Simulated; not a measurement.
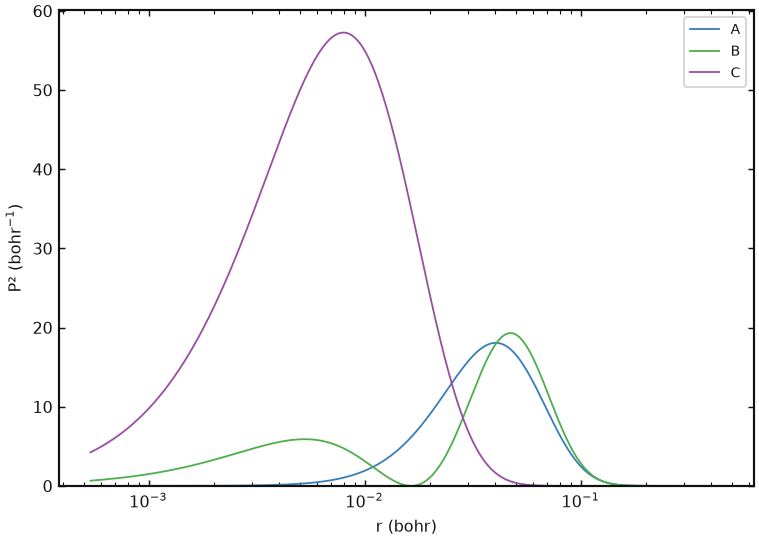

Np with charge +80.25 in the configuration [Ne] 3s2 3p0.75. Method: scalar-relativistic Kohn-Sham, PBE, spin-unpolarised, spherical densities, finite nucleus; computed with the in-house radial solver.

The plot shows the radial probability densities P² of 1s, 2s and 2p.

Question: Which curve belongs to which orbital?

Answer: A is 2p; B is 2s; C is 1s. 1s: outer maximum at 0.00797 bohr, ⟨r⟩ = 0.0134 bohr, 0 nodes, eigenvalue −127.0 keV; 2p: outer maximum at 0.0404 bohr, ⟨r⟩ = 0.0519 bohr, 0 nodes, eigenvalue −26.11 keV; 2s: outer maximum at 0.0472 bohr, ⟨r⟩ = 0.0558 bohr, 1 node, eigenvalue −29.92 keV.

The run behind this took 0.05 s on one thread (processor not recorded).
